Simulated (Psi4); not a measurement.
# C3H5N (SMILES [C-]#[N+]CC): wB97M-V/cc-pVDZ

What is the vertical singlet–triplet gap of C3H5N at wB97M-V/cc-pVDZ? 

Program for the calculation: Psi4 1.11.

3 further runs of the same task are left out: 3 set aside as unsound or not needed.

### Step 1. The molecule

C3H5N has 9 atoms, charge 0, and is taken as a singlet. SMILES: `[C-]#[N+]CC`. Geometry: relaxed at PBE0-D4/def2-TZVP.

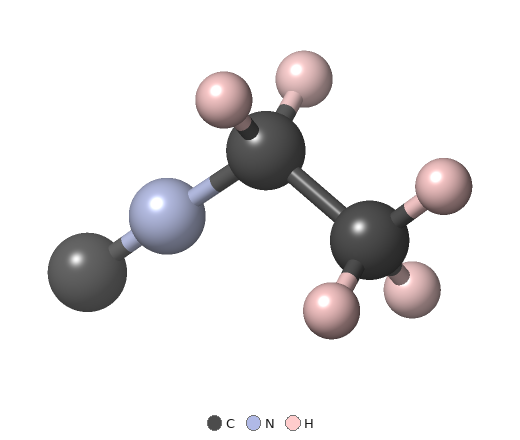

The structure, seen from a chosen angle (carbon dark grey, nitrogen light blue, hydrogen pink).

### Step 2. The energy at wB97M-V/cc-pVDZ

Contents of input.json:

```json
{
 "schema_name": "qcschema_input",
 "schema_version": 1,
 "molecule": {
  "schema_name": "qcschema_molecule",
  "schema_version": 2,
  "symbols": ["C", "N", "C", "C", "H", "H", "H", "H", "H"],
  "geometry": [2.32937091, 0.0883069, -4.28221388, 1.62323695, 0.47910226, -2.23480901, 0.72217774, 0.90723862, 0.24938716, -1.36937114, -0.9245863, 0.95325345, 2.32026243, 0.72988782, 1.54611722, 0.05533118, 2.85928791, 0.35757398, -0.69609952, -2.87064516, 0.86543787, -2.97170771, -0.73121063, -0.32866117, -2.01316304, -0.53736252, 2.87387659],
  "molecular_charge": 0,
  "molecular_multiplicity": 1,
  "fix_symmetry": "c1"
 },
 "driver": "energy",
 "model": {
  "method": "wb97m-v",
  "basis": "cc-pVDZ"
 },
 "keywords": {
  "puream": true,
  "e_convergence": 1e-09,
  "d_convergence": 1e-08,
  "scf_type": "pk",
  "dft_radial_points": 99,
  "dft_spherical_points": 590
 }
}
```

Run with:

```
psi4 --qcschema input.json -n 1 --memory 1600MB
```

stdout, shortened:

```text
[...]
  Running in c1 symmetry.
[...]
  Nuclear repulsion =  105.715644705190613
[...]
  Multiplicity = 1
[...]
  Nalpha       = 15
  Nbeta        = 15
[...]
    Number of basis functions: 81
[...]
   @RKS iter   1:  -171.84880842843205   -6.99104e-01   5.51776e-03 DIIS/ADIIS
[...]
   @RKS iter  12:  -171.96116500297006   -4.80327e-12   4.14958e-09 DIIS
[...]
    Orbital Energies [Eh]
    ---------------------
    Doubly Occupied:
       1A    -14.544308     2A    -10.429284     3A    -10.381204
       4A    -10.372345     5A     -1.080665     6A     -0.922689
       7A     -0.800231     8A     -0.655100     9A     -0.602933
      10A     -0.551241    11A     -0.502770    12A     -0.494504
      13A     -0.429104    14A     -0.425297    15A     -0.397253
[...]
  @RKS Final Energy:  -171.96116500297006
   => Energetics <=
    Nuclear Repulsion Energy =            105.7156447051906127
    One-Electron Energy =                -439.2986858820082716
    Two-Electron Energy =                 178.9731172439417719
    DFT Exchange-Correlation Energy =     -17.4705557001698111
    Empirical Dispersion Energy =           0.0000000000000000
    VV10 Nonlocal Energy =                  0.1193146300756759
    Total Energy =                       -171.9611650029700627
[...]
 Multipole Moments:
 ------------------------------------------------------------------------------------
     Multipole            Electronic (a.u.)      Nuclear  (a.u.)        Total (a.u.)
 ------------------------------------------------------------------------------------
 L = 1.  Multiply by 2.5417464519 to convert [e a0] to [Debye]
 Dipole X            :          2.8789257           -3.4250241           -0.5460984
 Dipole Y            :          0.7738288           -0.5891335            0.1846954
 Dipole Z            :         -4.1003266            5.4722932            1.3719666
 Magnitude           :                                                    1.4881627
[...]
```

The result, in JSON:

```text
{
 "driver": "energy",
 "model": {
  "method": "wb97m-v",
  "basis": "cc-pVDZ"
 },
 "success": true,
 "return_result": -171.96116500297006,
 "properties": {
  "calcinfo_nbasis": 81,
  "calcinfo_nmo": 81,
  "calcinfo_nalpha": 15,
  "calcinfo_nbeta": 15,
  "calcinfo_natom": 9,
  "nuclear_repulsion_energy": 105.71564470519061,
  "return_energy": -171.96116500297006,
  "scf_one_electron_energy": -439.2986858820083,
  "scf_two_electron_energy": 178.97311724394177,
  "scf_vv10_energy": 0.1193146300756759,
  "scf_xc_energy": -17.47055570016981,
  "scf_dipole_moment": [-0.5460983975444442, 0.18469538223514026, 1.37196661379153],
  "scf_total_energy": -171.96116500297006,
  "scf_iterations": 12
 }
}
```

Run time: 4.9 min. Hardware: 1 thread of AMD EPYC 7R43 (Zen 3), shared host; peak memory 1.1 GiB.

### Step 3. The triplet, same level

Contents of c3h5n.xyz:

```xyz
9
C3H5N
C      1.232650     0.046730    -2.266050
N      0.858980     0.253530    -1.182610
C      0.382160     0.480090     0.131970
C     -0.724640    -0.489270     0.504440
H      1.227830     0.386240     0.818170
H      0.029280     1.513070     0.189220
H     -0.368360    -1.519080     0.457970
H     -1.572560    -0.386940    -0.173920
H     -1.065320    -0.284360     1.520790
```

Contents of job.py:

```python
import psi4

psi4.set_memory(1600000000)
psi4.set_num_threads(1)
psi4.set_output_file('output.dat', False)

with open('c3h5n.xyz') as f:
    atoms = ''.join(f.readlines()[2:])
mol = psi4.geometry('0 3\n' + atoms + 'symmetry c1\nno_reorient\nno_com')

options = {'basis': 'cc-pVDZ', 'reference': 'uks', 'puream': True, 'e_convergence': 1e-09, 'd_convergence': 1e-08, 'scf_type': 'pk', 'dft_radial_points': 99, 'dft_spherical_points': 590, 'maxiter': 100}
psi4.set_options(options)

result, w = psi4.energy("wb97m-v", return_wfn=True)
print(f'total energy {result:.8f} hartree = {result * 27.211386:.5f} eV')
```

Run with:

```
python job.py
```

output.dat, shortened:

```text
[...]
  Running in c1 symmetry.
[...]
  Nuclear repulsion =  105.715644660212376
[...]
  Multiplicity = 3
[...]
  Nalpha       = 16
  Nbeta        = 14
[...]
    Number of basis functions: 81
[...]
   @UKS iter   1:  -171.57345040969960   -4.23746e-01   6.65344e-03 DIIS/ADIIS
[...]
   @UKS iter  17:  -171.72853918898417   -1.50919e-11   7.76711e-09 DIIS
[...]
   @S^2 Observed:                2.014381807E+00
[...]
    Orbital Energies [Eh]
    ---------------------
    Alpha Occupied:
       1A    -14.526313     2A    -10.424436     3A    -10.414056
       4A    -10.350357     5A     -1.070427     6A     -0.909126
       7A     -0.784643     8A     -0.642702     9A     -0.585313
      10A     -0.544896    11A     -0.518188    12A     -0.481765
      13A     -0.481368    14A     -0.446356    15A     -0.426025
      16A     -0.163455
    Alpha Virtual:
      17A      0.098699    18A      0.138365    19A      0.181851
      20A      0.192214    21A      0.210165    22A      0.237329
      23A      0.281573    24A      0.307046    25A      0.376630
[...]
  @UKS Final Energy:  -171.72853918898417
   => Energetics <=
    Nuclear Repulsion Energy =            105.7156446602123765
    One-Electron Energy =                -439.3399034376366785
    Two-Electron Energy =                 179.2578163080780769
    DFT Exchange-Correlation Energy =     -17.4811663453531345
    Empirical Dispersion Energy =           0.0000000000000000
    VV10 Nonlocal Energy =                  0.1190696257151894
    Total Energy =                       -171.7285391889841719
[...]
 Multipole Moments:
 ------------------------------------------------------------------------------------
     Multipole            Electronic (a.u.)      Nuclear  (a.u.)        Total (a.u.)
 ------------------------------------------------------------------------------------
 L = 1.  Multiply by 2.5417464519 to convert [e a0] to [Debye]
 Dipole X            :        -18.3281215           18.1503470           -0.1777745
 Dipole Y            :         -3.1493870            3.2294286            0.0800416
 Dipole Z            :         29.2890085          -28.8067583            0.4822502
 Magnitude           :                                                    0.5201689
[...]
```

The script printed:

```text
total energy -171.72853919 hartree = -4672.97157 eV
```

Wall time 7.2 min (1 thread of AMD EPYC 7R43 (Zen 3), shared host); peak memory 1.1 GiB.

### Step 4. Summary of results

At wB97M-V/cc-pVDZ:

```
                                        quantity          value
                           singlet: total energy  -171.96117 Eh
                          singlet: dipole moment         3.78 D
                            singlet: HOMO energy      -10.81 eV
                            singlet: LUMO energy        3.06 eV
                          singlet: HOMO–LUMO gap       13.87 eV
                           triplet: total energy  -171.72854 Eh
                          triplet: dipole moment         1.32 D
     triplet: HOMO energy (highest over α and β)       -4.45 eV
      triplet: LUMO energy (lowest over α and β)       -2.48 eV
                                   triplet: ⟨S²⟩          2.014
vertical energy of the triplet above the singlet       6.330 eV
```

At this shape the triplet lies 6.33 eV (611 kJ/mol) above the singlet.
